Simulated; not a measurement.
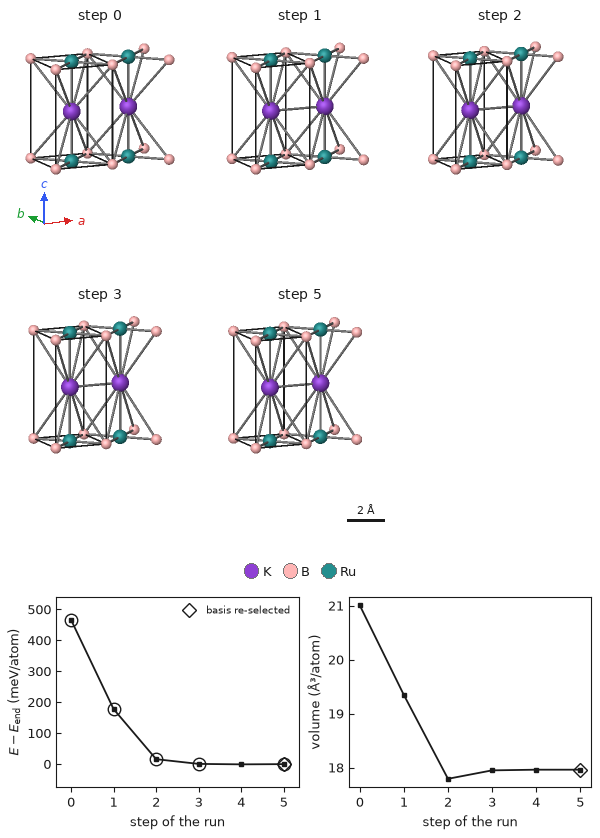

Frames of a relaxation of solid KBRu (a generated structure, set up in P4/mmm) (coarse preliminary run), marked on the history of the run. The picture is a ball-and-stick view of the cell of the calculation, repeated 2 × 1 × 1 with one cell outlined, seen slightly off an axis.

Level of theory: DFT PBE, scalar-relativistic, plane waves, PAW. (plane-wave cutoff 420 eV; k-point mesh 6 × 6 × 4; occupations gaussian; smearing width 0.1 eV; no spin polarisation; cell and atoms relaxed; force threshold 0.04 eV/Å; at most 70 steps)

Question: What happens along the run?

Answer: Over 4 accepted moves (5 points after the start) the energy falls by 466 meV per atom. All forces vanish by symmetry, so only the cell relaxes. Pressure: −13.23 GPa at the start and 0.08 GPa at the end. The SCF was repeated once at an unchanged geometry on a basis and grid sized afresh for the cell, which shifted the energy by 0.7 meV per atom at most. The atoms keep their places relative to the cell (all moves are under 0.005 Å). The volume changes by −14.5 %, with a = b 3.374 → 3.007 Å (−10.9 %), c 5.535 → 5.958 Å (+7.6 %). Near-neighbour distances that change, for instance: K–K 3.374 → 3.007 Å, B–Ru 2.386 → 2.127 Å, K–Ru 2.768 → 2.979 Å, B–K 3.654 → 3.660 Å. The space group stays P4/mmm (No. 123). Cost: 9.9 s on 1 thread of Intel(R) Xeon(R) 6975P-C (Granite Rapids) (shared host), peak memory 0.42 GiB. Energy changes below include the shifts from bases selected anew. From step 0 to 1: volume −7.9 %, energy −288 meV per atom. From step 1 to 2: volume −8.0 %, energy −162 meV per atom. From step 2 to 3: volume +0.9 %, energy −15.3 meV per atom. From step 3 to 5: energy −0.7 meV per atom.
